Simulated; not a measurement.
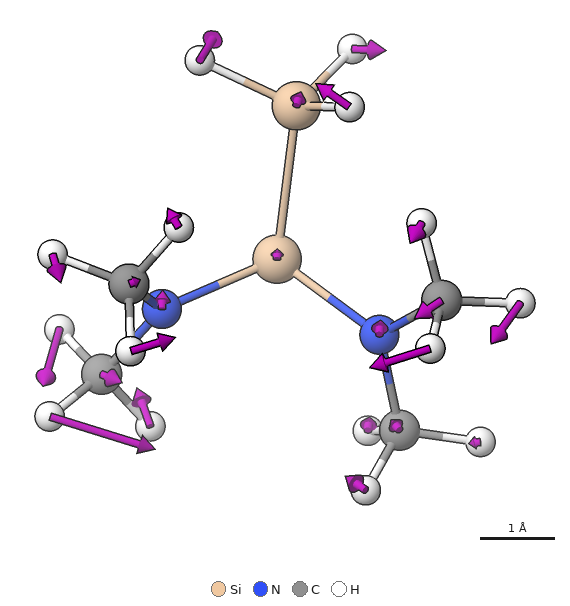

A relaxation of C4H16N2Si2. The starting structure is drawn; purple arrows show the displacements, at their true length. The two geometries are superimposed by the best rigid fit.

The picture is a ball-and-stick view, seen at a tilt.

The run prepares the start of a later molecular dynamics calculation, from a guessed geometry.

Method: RKS CAM-B3LYP-D4/STO-3G. Settings: no spin polarisation; force threshold 0.02 eV/Å; at most 40 steps.

> Which element moves most?

Hydrogen: up to 1.52 Å, against 0.48 Å for carbon.

> Describe the change and its energy.

The atom that moves furthest after the best rigid fit is an H atom (1.52 Å). Largest moves by element: H 1.52 Å, C 0.48 Å, N 0.29 Å, Si 0.26 Å. Some distances before and after: N–Si 1.819 → 1.760 Å, Si–Si 2.220 → 2.253 Å, H–Si 1.460 → 1.438 Å, C–N 1.470 → 1.484 Å. Bond angles that change, for instance: C–N–C 120.0° → 111.0°, N–Si–N 109.5° → 116.0°, N–Si–H 109.5° → 104.4°. Among other motions, groups turn about Si–Si by about 25°. The energy falls by 17.9 kcal/mol in 21 accepted moves (24 points after the start). Largest force component: 3.4 eV/Å at the start, 0.0073 eV/Å at the end. The line search rejected the trial steps at points 8, 9, 16 of the run, counted from 0.

Limits of the set-up: STO-3G is a minimal basis, so the numbers are rough.

Time and hardware: the CAM-B3LYP-D4/STO-3G relaxation behind this (24 atoms in its input) took 4.1 min on 2 threads of Intel Xeon at 2.7 GHz, with a peak memory of 0.25 GiB. The command was `dft run input.yaml --threads 2 --pin off --max-ram 3072MiB --backend cpu --events-out ev --progress --plain --runs-dir out`. The host was shared with other jobs. The program was a development build.
